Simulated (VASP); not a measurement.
**GdSe: single-point calculation**

System: GdSe (4 atoms in the cell).
Method: Kohn-Sham DFT of a periodic cell, r2SCAN, DFT+U, VASP PAW PBE potentials, recommended (VASP 6.6.1).

The structure was built on a prototype by a generator; it need not be a known phase. The run did not end well.

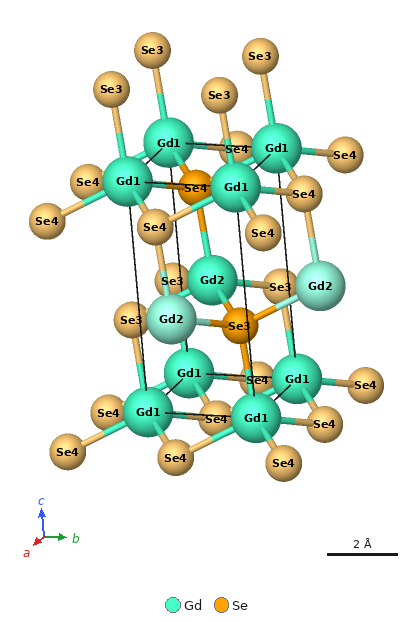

**Figure 1.** The structure (ball-and-stick view of the reduced cell, seen slightly off an axis; neighbours outside the cell are drawn fainter; atoms are numbered from 1 in the order of the input). Near neighbours in the crystal (not all of them lie inside the picture): Gd has 4 Se at 2.76 Å; Se has 4 Gd at 2.76 Å.

## INCAR
```
SYSTEM = GdSe
  ALGO = Normal
  EDIFF = 1E-6
  ENCUT = 520
  ISIF = 2
  ISMEAR = 0
  ISPIN = 2
  LASPH = .True.
  LCHARG = .False.
  LDAU = .True.
  LDAUJ = 0 0
  LDAUL = 3 -1
  LDAUPRINT = 1
  LDAUTYPE = 2
  LDAUU = 2 0
  LMAXMIX = 6
  LMIXTAU = .True.
  LORBIT = 11
  LREAL = .False.
  LWAVE = .False.
  MAGMOM = 7 -7 0 0
  METAGGA = R2SCAN
  NELM = 150
  PREC = Accurate
  SIGMA = 0.05
```

## KPOINTS
```
k-points
0
Gamma
  5 5 5
  0 0 0
```

## POSCAR
```
GdSe
1.0
    6.3764539800      3.1882269900      3.1882269900
    3.1882269900      6.3764539800      3.1882269900
    3.1882269900      3.1882269900      6.3764539800
Gd Se
2 2
Direct
    0.0000000000      0.0000000000      0.0000000000
    0.5000000000      0.5000000000      0.5000000000
    0.1250000000      0.1250000000      0.1250000000
    0.6250000000      0.6250000000      0.6250000000
```

Launched with:
```bash
cat potpaw_PBE.64/Gd/POTCAR potpaw_PBE.64/Se/POTCAR > POTCAR
mpirun -np 1 vasp_std > vasp.out
```

## OSZICAR
```
N       E                     dE             d eps       ncg     rms          rms(c)
DAV:   1     0.381404108837E+03    0.38140E+03   -0.17471E+04  2624   0.782E+03
DAV:   2     0.175797435136E+02   -0.36382E+03   -0.34755E+03  3456   0.606E+02
DAV:   3    -0.103221959720E+03   -0.12080E+03   -0.11865E+03  4096   0.480E+02
DAV:   4    -0.119208883870E+03   -0.15987E+02   -0.15832E+02  4220   0.155E+02
DAV:   5    -0.122207681374E+03   -0.29988E+01   -0.29530E+01  4208   0.489E+01    0.621E+01
DAV:   6    -0.119905983611E+03    0.23017E+01   -0.62438E+01  3600   0.311E+02    0.140E+02
DAV:   7    -0.121012070716E+03   -0.11061E+01   -0.10623E+01  3884   0.405E+01    0.165E+02
DAV:   8    -0.120776714265E+03    0.23536E+00   -0.46931E+00  4224   0.281E+01    0.184E+02
DAV:   9    -0.120641909795E+03    0.13480E+00   -0.71199E+00  4080   0.505E+01    0.167E+02
```

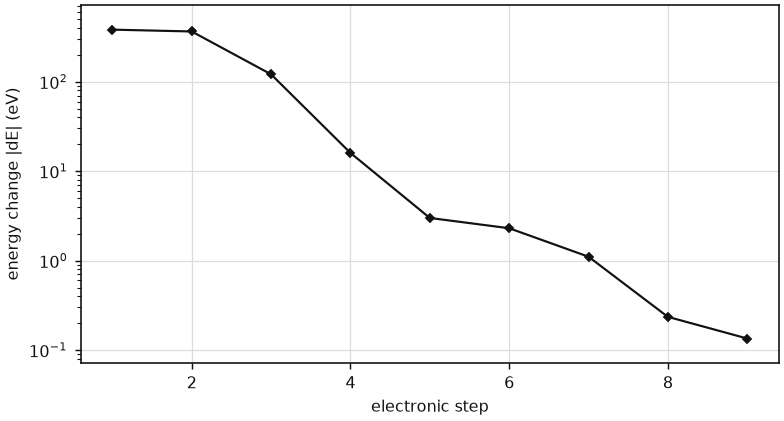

**Figure 2.** Convergence of the self-consistent field: energy change |dE| against the electronic step. It takes 9 electronic steps.

## Parts of OUTCAR
```
SYSTEM = GdSe
   EDIFF = 1E-6
   ENCUT = 520
   ISIF = 2
   ISMEAR = 0
   ISPIN = 2
   LASPH = .True.
   LORBIT = 11
   LREAL = .False.
   METAGGA = R2SCAN
   NELM = 150
   PREC = Accurate

 ion  position               nearest neighbor table
   1  0.000  0.000  0.000-   4 2.76   4 2.76   4 2.76   3 2.76
   2  0.500  0.500  0.500-   3 2.76   3 2.76   3 2.76   4 2.76
   3  0.125  0.125  0.125-   1 2.76   2 2.76   2 2.76   2 2.76
   4  0.625  0.625  0.625-   2 2.76   1 2.76   1 2.76   1 2.76

  LATTYP: Found a trigonal (rhomboedric) cell.
 ALAT       =     7.8095293097
 COS(alpha) =     0.8333333333

  Lattice vectors:

 A1 = (   6.3764539800,   3.1882269900,   3.1882269900)
 A2 = (   3.1882269900,   6.3764539800,   3.1882269900)
 A3 = (   3.1882269900,   3.1882269900,   6.3764539800)

Analysis of symmetry for initial positions (statically):
=====================================================================
 Subroutine PRICEL returns following result:

  LATTYP: Found a face centered cubic cell.
 ALAT       =     6.3764539800

  Lattice vectors:

 A1 = (   0.0000000000,  -3.1882269900,   3.1882269900)
 A2 = (  -3.1882269900,   0.0000000000,   3.1882269900)
 A3 = (  -3.1882269900,  -3.1882269900,   0.0000000000)

   2 primitive cells build up your supercell.

 Routine SETGRP: Setting up the symmetry group for a
 trigonal (rhombohedral) supercell.

 Subroutine GETGRP returns: Found  6 space group operations
 (whereof  6 operations were pure point group operations)
 out of a pool of 12 trial point group operations.

The static configuration has the point symmetry C_3v.

Analysis of symmetry for dynamics (positions and initial velocities):
=====================================================================
 Subroutine PRICEL returns following result:

  LATTYP: Found a face centered cubic cell.
 ALAT       =     6.3764539800

  Lattice vectors:

 A1 = (   0.0000000000,  -3.1882269900,   3.1882269900)
 A2 = (  -3.1882269900,   0.0000000000,   3.1882269900)
 A3 = (  -3.1882269900,  -3.1882269900,   0.0000000000)

   2 primitive cells build up your supercell.

 Routine SETGRP: Setting up the symmetry group for a
 trigonal (rhombohedral) supercell.

 Subroutine GETGRP returns: Found  6 space group operations
 (whereof  6 operations were pure point group operations)
 out of a pool of 12 trial point group operations.

The dynamic configuration has the point symmetry C_3v.

Analysis of structural, dynamic, and magnetic symmetry:
=====================================================================
 Subroutine PRICEL returns following result:

  LATTYP: Found a face centered cubic cell.
 ALAT       =     6.3764539800

  Lattice vectors:

 A1 = (   0.0000000000,  -3.1882269900,   3.1882269900)
 A2 = (  -3.1882269900,   0.0000000000,   3.1882269900)
 A3 = (  -3.1882269900,  -3.1882269900,   0.0000000000)

   2 primitive cells build up your supercell.

 Routine SETGRP: Setting up the symmetry group for a
 trigonal (rhombohedral) supercell.

 Subroutine GETGRP returns: Found  6 space group operations
 (whereof  6 operations were pure point group operations)
 out of a pool of 12 trial point group operations.

The overall configuration has the point symmetry C_3v.

 Subroutine INISYM returns: Found  6 space group operations
 (whereof  6 operations are pure point group operations),
 and found     2 'primitive' translations

----------------------------------------------------------------------------------------

                                     Primitive cell

  volume of cell :      64.8153

  direct lattice vectors                    reciprocal lattice vectors
     0.000000000 -3.188226990  3.188226990     0.156826977 -0.156826977  0.156826977
    -3.188226990  0.000000000  3.188226990    -0.156826977  0.156826977  0.156826977
    -3.188226990 -3.188226990  0.000000000    -0.156826977 -0.156826977 -0.156826977

  length of vectors
     4.508833849  4.508833849  4.508833849     0.271632292  0.271632292  0.271632292

  position of ions in fractional coordinates (direct lattice)
     0.000000000  0.000000000  0.000000000
     0.250000000  0.250000000  0.250000000

  ion indices of the primitive-cell ions
   primitive index   ion index
                 1           1
                 2           3

----------------------------------------------------------------------------------------

 KPOINTS: k-points

Automatic generation of k-mesh.
 Grid dimensions read from file:
 generate k-points for:    5    5    5

 Generating k-lattice:

  Cartesian coordinates                     Fractional coordinates (reciprocal lattice)
     0.047048093 -0.015682698 -0.015682698     0.200000000  0.000000000  0.000000000
    -0.015682698  0.047048093 -0.015682698     0.000000000  0.200000000  0.000000000
    -0.015682698 -0.015682698  0.047048093     0.000000000  0.000000000  0.200000000

  Length of vectors
     0.052013624  0.052013624  0.052013624

  Shift w.r.t. Gamma in fractional coordinates (k-lattice)
     0.000000000  0.000000000  0.000000000

 Subroutine IBZKPT returns following result:
 ===========================================

 Found     19 irreducible k-points:

 Following reciprocal coordinates:
            Coordinates               Weight
  0.000000  0.000000  0.000000      1.000000
  0.200000  0.000000  0.000000      6.000000
  0.400000  0.000000  0.000000      6.000000
  0.200000  0.200000  0.000000      6.000000
  0.400000  0.200000  0.000000     12.000000
 -0.400000  0.200000 -0.000000     12.000000
 -0.200000  0.200000  0.000000      6.000000
  0.400000  0.400000  0.000000      6.000000
 -0.400000  0.400000  0.000000      6.000000
  0.200000  0.200000  0.200000      2.000000
  0.400000  0.200000  0.200000      6.000000
 -0.400000  0.200000  0.200000      6.000000
 -0.200000  0.200000  0.200000      6.000000
  0.400000  0.400000  0.200000      6.000000
 -0.400000  0.400000  0.200000     12.000000
 -0.200000  0.400000  0.200000     12.000000
 -0.400000 -0.400000  0.200000      6.000000
  0.400000  0.400000  0.400000      2.000000
 -0.400000  0.400000  0.400000      6.000000
   k-points           NKPTS =     19   k-points in BZ     NKDIM =     19   number of bands    NBANDS=     28
   number of dos      NEDOS =    301   number of ions     NIONS =      4
   total plane-waves  NPLWV = 216000
   dimension x,y,z NGX =    60 NGY =   60 NGZ =   60
   dimension x,y,z NGXF=   120 NGYF=  120 NGZF=  120
   ions per type =               2   2
   NGX,Y,Z   is equivalent  to a cutoff of  12.77, 12.77, 12.77 a.u.
   NGXF,Y,Z  is equivalent  to a cutoff of  25.55, 25.55, 25.55 a.u.
 SYSTEM =  GdSe
   PREC   = accura    normal or accurate (medium, high low for compatibility)
   ISTART =      0    job   : 0-new  1-cont  2-samecut
   ICHARG =      2    charge: 1-file 2-atom 10-const
   ISPIN  =      2    spin polarized calculation?
   LNONCOLLINEAR =      F non collinear calculations
   LSORBIT =      F    spin-orbit coupling
   LASPH  =      T    aspherical Exc in radial PAW
   ENCUT  =  520.0 eV  38.22 Ry    6.18 a.u.  14.52 14.52 14.52*2*pi/ulx,y,z
   NELM   =    150;   NELMIN=  2; NELMDL= -5     # of ELM steps
   EDIFF  = 0.1E-05   stopping-criterion for ELM
   LREAL  =      F    real-space projection
   EDIFFG = 0.1E-04   stopping-criterion for IOM
   NSW    =      0    number of steps for IOM
   IBRION =     -1    ionic relax: 0-MD 1-quasi-New 2-CG
   NFREE  =      0    steps in history (QN), initial steepest desc. (CG)
   ISIF   =      2    stress and relaxation
   ISYM   =      2    0-nonsym 1-usesym 2-fastsym
   POTIM  = 0.5000    time-step for ionic-motion
   TEBEG  =    0.0;   TEEND  =   0.0 temperature during run
   PSTRESS=    0.0 pullay stress
   NELECT =      48.0000    total number of electrons
   NUPDOWN=      -1.0000    fix difference up-down
   EMIN   =  10.00;   EMAX   =-10.00  energy-range for DOS
   EFERMI =   0.00;   METHOD = LEGACY
   ISMEAR =     0;   SIGMA  =   0.05  broadening in eV -4-tet -1-fermi 0-gaus
   EFERMI_NEDOS =   21; number of points for ismear=-14 and -15
   IALGO  =     38    algorithm
   IMIX   =      4    mixing-type and parameters
     AMIX     =   0.40;   BMIX     =  1.00
     AMIX_MAG =   1.60;   BMIX_MAG =  1.00
  volume/ion in A,a.u.               =      32.41       218.70
  Fermi-wavevector in a.u.,A,eV,Ry     =   1.175581  2.221527 18.803135  1.381991
  Thomas-Fermi vector in A             =   2.311960
   LORBIT       =     11    0 simple, 1 ext, 2 COOP (PROOUT), +10 PAW based schemes
 LDA+U is selected, type is set to LDAUTYPE =  2
   angular momentum for each species LDAUL =     3   -1
   U (eV)           for each species LDAUU =   2.0  0.0
   J (eV)           for each species LDAUJ =   0.0  0.0
   METAGGA = R2SCAN    functional components
   LHFCALC =     F    Hartree Fock is set to
   AEXX    =    0.0000 exact exchange contribution
   IVDW    =     0    specifies the selected vdW correction
   LEPSILON=     F    determine dielectric tensor
   LRPA    =     F    only Hartree local field effects (RPA)
 spin polarized calculation
 Gauss-broadening in eV      SIGMA  =   0.05
  energy-cutoff  :      520.00
  volume of cell :      129.63
 maximum number of plane-waves:      3525
 NGX is ok and might be reduce to    60
   NGX = 29   NGY = 29   NGZ = 29

 number of electron      48.0000005 magnetization       0.0000000

 Free energy of the ion-electron system (eV)
  ---------------------------------------------------
  ext. energy  EPLUGINS =         0.00000000
  ---------------------------------------------------
  free energy    TOTEN  =      -122.20768137 eV

  energy without entropy =     -122.20477113  energy(sigma->0) =     -122.20622625

atom =   1  type =  1  l = 3

 onsite density matrix

spin component  1

  0.9919  0.0026  0.0121  0.0006  0.0057 -0.0101 -0.0008
  0.0026  1.0281  0.0020 -0.0033  0.0020  0.0000 -0.0026
  0.0121  0.0020  0.9856 -0.0044 -0.0101  0.0068 -0.0057
  0.0006 -0.0033 -0.0044  1.0013 -0.0044  0.0000 -0.0006
  0.0057  0.0020 -0.0101 -0.0044  0.9856 -0.0068 -0.0121
 -0.0101  0.0000  0.0068  0.0000 -0.0068  0.9762 -0.0101
 -0.0008 -0.0026 -0.0057 -0.0006 -0.0121 -0.0101  0.9919

spin component  2

  0.0516 -0.0243 -0.0197 -0.0124 -0.0092  0.0295 -0.0027
 -0.0243 -0.2314 -0.0188  0.0307 -0.0188 -0.0000  0.0243
 -0.0197 -0.0188  0.0618  0.0068  0.0343 -0.0168  0.0092
 -0.0124  0.0307  0.0068  0.0363  0.0068 -0.0000  0.0124
 -0.0092 -0.0188  0.0343  0.0068  0.0618  0.0168  0.0197
  0.0295 -0.0000 -0.0168 -0.0000  0.0168  0.0771  0.0295
 -0.0027  0.0243  0.0092  0.0124  0.0197  0.0295  0.0516

 occupancies and eigenvectors

  o = -0.2412  v =  0.0000  0.0000  0.0000  0.0000  0.0000  0.0000  0.0000  0.0828  0.9834  0.0641 -0.1047  0.0641 -0.0000 -0.0828      0.0000  0.0000  0.0000  0.0000  0.0000  0.0000  0.0000  0.0000  0.0000  0.0000  0.0000  0.0000  0.0000  0.0000
  o =  0.0144  v =  0.0000  0.0000  0.0000  0.0000  0.0000  0.0000  0.0000  0.3536 -0.0000 -0.4564 -0.0000  0.4564 -0.5774  0.3536      0.0000  0.0000  0.0000  0.0000  0.0000  0.0000  0.0000  0.0000  0.0000  0.0000  0.0000  0.0000  0.0000  0.0000
  o =  0.0247  v =  0.0000  0.0000  0.0000  0.0000  0.0000  0.0000  0.0000 -0.3601  0.0000 -0.0319 -0.7822 -0.1596 -0.0269  0.4810      0.0000  0.0000  0.0000  0.0000  0.0000  0.0000  0.0000  0.0000  0.0000  0.0000  0.0000  0.0000  0.0000  0.0000
  o =  0.0247  v =  0.0000  0.0000  0.0000  0.0000  0.0000  0.0000  0.0000 -0.5252  0.0000 -0.5101 -0.1003  0.4855  0.2099 -0.4173      0.0000  0.0000  0.0000  0.0000  0.0000  0.0000  0.0000  0.0000  0.0000  0.0000  0.0000  0.0000  0.0000  0.0000
  o =  0.0573  v =  0.0000  0.0000  0.0000  0.0000  0.0000  0.0000  0.0000 -0.4489  0.1813 -0.3477  0.5678 -0.3477 -0.0000  0.4489      0.0000  0.0000  0.0000  0.0000  0.0000  0.0000  0.0000  0.0000  0.0000  0.0000  0.0000  0.0000  0.0000  0.0000
  o =  0.1145  v =  0.0000  0.0000  0.0000  0.0000  0.0000  0.0000  0.0000 -0.0608 -0.0000  0.3893  0.1754  0.6127  0.4416  0.4935      0.0000  0.0000  0.0000  0.0000  0.0000  0.0000  0.0000  0.0000  0.0000  0.0000  0.0000  0.0000  0.0000  0.0000
  o =  0.1145  v =  0.0000  0.0000  0.0000  0.0000  0.0000  0.0000  0.0000  0.5075  0.0000 -0.5039 -0.1185 -0.1734  0.6533  0.1328      0.0000  0.0000  0.0000  0.0000  0.0000  0.0000  0.0000  0.0000  0.0000  0.0000  0.0000  0.0000  0.0000  0.0000
  o =  0.9634  v = -0.1940 -0.0000  0.4493  0.1381  0.6406  0.3237  0.4756  0.0000  0.0000  0.0000  0.0000  0.0000  0.0000  0.0000      0.0000  0.0000  0.0000  0.0000  0.0000  0.0000  0.0000  0.0000  0.0000  0.0000  0.0000  0.0000  0.0000  0.0000
  o =  0.9634  v =  0.4670  0.0000 -0.4572 -0.0609 -0.0233  0.7342  0.1718  0.0000  0.0000  0.0000  0.0000  0.0000  0.0000  0.0000      0.0000  0.0000  0.0000  0.0000  0.0000  0.0000  0.0000  0.0000  0.0000  0.0000  0.0000  0.0000  0.0000  0.0000
  o =  0.9994  v = -0.3536 -0.0000  0.4564  0.0000 -0.4564  0.5774 -0.3536  0.0000  0.0000  0.0000  0.0000  0.0000  0.0000  0.0000      0.0000  0.0000  0.0000  0.0000  0.0000  0.0000  0.0000  0.0000  0.0000  0.0000  0.0000  0.0000  0.0000  0.0000
  o =  1.0003  v =  0.3553  0.0000  0.1027  0.7998  0.1811  0.0122 -0.4366  0.0000  0.0000  0.0000  0.0000  0.0000  0.0000  0.0000      0.0000  0.0000  0.0000  0.0000  0.0000  0.0000  0.0000  0.0000  0.0000  0.0000  0.0000  0.0000  0.0000  0.0000
  o =  1.0003  v =  0.5336  0.0000  0.4951  0.0648 -0.4721 -0.1505  0.4694  0.0000  0.0000  0.0000  0.0000  0.0000  0.0000  0.0000      0.0000  0.0000  0.0000  0.0000  0.0000  0.0000  0.0000  0.0000  0.0000  0.0000  0.0000  0.0000  0.0000  0.0000
  o =  1.0044  v = -0.4440  0.2316 -0.3439  0.5617 -0.3439  0.0000  0.4440  0.0000  0.0000  0.0000  0.0000  0.0000  0.0000  0.0000      0.0000  0.0000  0.0000  0.0000  0.0000  0.0000  0.0000  0.0000  0.0000  0.0000  0.0000  0.0000  0.0000  0.0000
  o =  1.0294  v = -0.1057 -0.9728 -0.0819  0.1337 -0.0819  0.0000  0.1057  0.0000  0.0000  0.0000  0.0000  0.0000  0.0000  0.0000      0.0000  0.0000  0.0000  0.0000  0.0000  0.0000  0.0000  0.0000  0.0000  0.0000  0.0000  0.0000  0.0000  0.0000

atom =   2  type =  1  l = 3

 onsite density matrix

spin component  1

  0.0516 -0.0243 -0.0197 -0.0124 -0.0092  0.0295 -0.0027
 -0.0243 -0.2314 -0.0188  0.0307 -0.0188 -0.0000  0.0243
 -0.0197 -0.0188  0.0618  0.0068  0.0343 -0.0168  0.0092
 -0.0124  0.0307  0.0068  0.0363  0.0068 -0.0000  0.0124
 -0.0092 -0.0188  0.0343  0.0068  0.0618  0.0168  0.0197
  0.0295 -0.0000 -0.0168 -0.0000  0.0168  0.0771  0.0295
 -0.0027  0.0243  0.0092  0.0124  0.0197  0.0295  0.0516

spin component  2

  0.9919  0.0026  0.0121  0.0006  0.0057 -0.0101 -0.0008
  0.0026  1.0281  0.0020 -0.0033  0.0020 -0.0000 -0.0026
  0.0121  0.0020  0.9856 -0.0044 -0.0101  0.0068 -0.0057
  0.0006 -0.0033 -0.0044  1.0013 -0.0044  0.0000 -0.0006
  0.0057  0.0020 -0.0101 -0.0044  0.9856 -0.0068 -0.0121
 -0.0101 -0.0000  0.0068  0.0000 -0.0068  0.9762 -0.0101
 -0.0008 -0.0026 -0.0057 -0.0006 -0.0121 -0.0101  0.9919

 occupancies and eigenvectors

  o = -0.2412  v =  0.0828  0.9834  0.0641 -0.1047  0.0641 -0.0000 -0.0828  0.0000  0.0000  0.0000  0.0000  0.0000  0.0000  0.0000      0.0000  0.0000  0.0000  0.0000  0.0000  0.0000  0.0000  0.0000  0.0000  0.0000  0.0000  0.0000  0.0000  0.0000
  o =  0.0144  v =  0.3536  0.0000 -0.4564 -0.0000  0.4564 -0.5774  0.3536  0.0000  0.0000  0.0000  0.0000  0.0000  0.0000  0.0000      0.0000  0.0000  0.0000  0.0000  0.0000  0.0000  0.0000  0.0000  0.0000  0.0000  0.0000  0.0000  0.0000  0.0000
  o =  0.0247  v = -0.3360 -0.0000 -0.4542  0.2227  0.5087  0.2030 -0.5755  0.0000  0.0000  0.0000  0.0000  0.0000  0.0000  0.0000      0.0000  0.0000  0.0000  0.0000  0.0000  0.0000  0.0000  0.0000  0.0000  0.0000  0.0000  0.0000  0.0000  0.0000
  o =  0.0247  v = -0.5409  0.0000 -0.2344 -0.7565  0.0491  0.0598  0.2725  0.0000  0.0000  0.0000  0.0000  0.0000  0.0000  0.0000      0.0000  0.0000  0.0000  0.0000  0.0000  0.0000  0.0000  0.0000  0.0000  0.0000  0.0000  0.0000  0.0000  0.0000
  o =  0.0573  v = -0.4489  0.1813 -0.3477  0.5678 -0.3477  0.0000  0.4489  0.0000  0.0000  0.0000  0.0000  0.0000  0.0000  0.0000      0.0000  0.0000  0.0000  0.0000  0.0000  0.0000  0.0000  0.0000  0.0000  0.0000  0.0000  0.0000  0.0000  0.0000
  o =  0.1145  v = -0.0786  0.0000 -0.2387 -0.1368 -0.5431 -0.6017 -0.5110  0.0000  0.0000  0.0000  0.0000  0.0000  0.0000  0.0000      0.0000  0.0000  0.0000  0.0000  0.0000  0.0000  0.0000  0.0000  0.0000  0.0000  0.0000  0.0000  0.0000  0.0000
  o =  0.1145  v =  0.5050 -0.0000 -0.5903 -0.1615 -0.3325  0.5097 -0.0055  0.0000  0.0000  0.0000  0.0000  0.0000  0.0000  0.0000      0.0000  0.0000  0.0000  0.0000  0.0000  0.0000  0.0000  0.0000  0.0000  0.0000  0.0000  0.0000  0.0000  0.0000
  o =  0.9634  v =  0.0000  0.0000  0.0000  0.0000  0.0000  0.0000  0.0000  0.4825  0.0000 -0.4958 -0.0731 -0.0808  0.7022  0.1283      0.0000  0.0000  0.0000  0.0000  0.0000  0.0000  0.0000  0.0000  0.0000  0.0000  0.0000  0.0000  0.0000  0.0000
  o =  0.9634  v =  0.0000  0.0000  0.0000  0.0000  0.0000  0.0000  0.0000 -0.1512 -0.0000  0.4064  0.1321  0.6360  0.3884  0.4891      0.0000  0.0000  0.0000  0.0000  0.0000  0.0000  0.0000  0.0000  0.0000  0.0000  0.0000  0.0000  0.0000  0.0000
  o =  0.9994  v =  0.0000  0.0000  0.0000  0.0000  0.0000  0.0000  0.0000 -0.3536 -0.0000  0.4564 -0.0000 -0.4564  0.5774 -0.3536      0.0000  0.0000  0.0000  0.0000  0.0000  0.0000  0.0000  0.0000  0.0000  0.0000  0.0000  0.0000  0.0000  0.0000
  o =  1.0003  v =  0.0000  0.0000  0.0000  0.0000  0.0000  0.0000  0.0000  0.4339  0.0000  0.1784  0.8002  0.1055 -0.0113 -0.3583      0.0000  0.0000  0.0000  0.0000  0.0000  0.0000  0.0000  0.0000  0.0000  0.0000  0.0000  0.0000  0.0000  0.0000
  o =  1.0003  v =  0.0000  0.0000  0.0000  0.0000  0.0000  0.0000  0.0000 -0.4719  0.0000 -0.4731  0.0603  0.4945  0.1505 -0.5316      0.0000  0.0000  0.0000  0.0000  0.0000  0.0000  0.0000  0.0000  0.0000  0.0000  0.0000  0.0000  0.0000  0.0000
  o =  1.0044  v =  0.0000  0.0000  0.0000  0.0000  0.0000  0.0000  0.0000 -0.4440  0.2316 -0.3439  0.5617 -0.3439  0.0000  0.4440      0.0000  0.0000  0.0000  0.0000  0.0000  0.0000  0.0000  0.0000  0.0000  0.0000  0.0000  0.0000  0.0000  0.0000
  o =  1.0294  v =  0.0000  0.0000  0.0000  0.0000  0.0000  0.0000  0.0000 -0.1057 -0.9728 -0.0819  0.1337 -0.0819 -0.0000  0.1057      0.0000  0.0000  0.0000  0.0000  0.0000  0.0000  0.0000  0.0000  0.0000  0.0000  0.0000  0.0000  0.0000  0.0000
```

## What the run reported

- outcome: stopped at the time limit
- space group (tolerance 0.01 Å): F-43m (216)
- hardware: 1 thread of AMD EPYC (Zen 5), 192 GiB of memory available, shared host
- wall time: 16 min

## Diagnosis

The run was cut off by its time limit, so the output is incomplete.
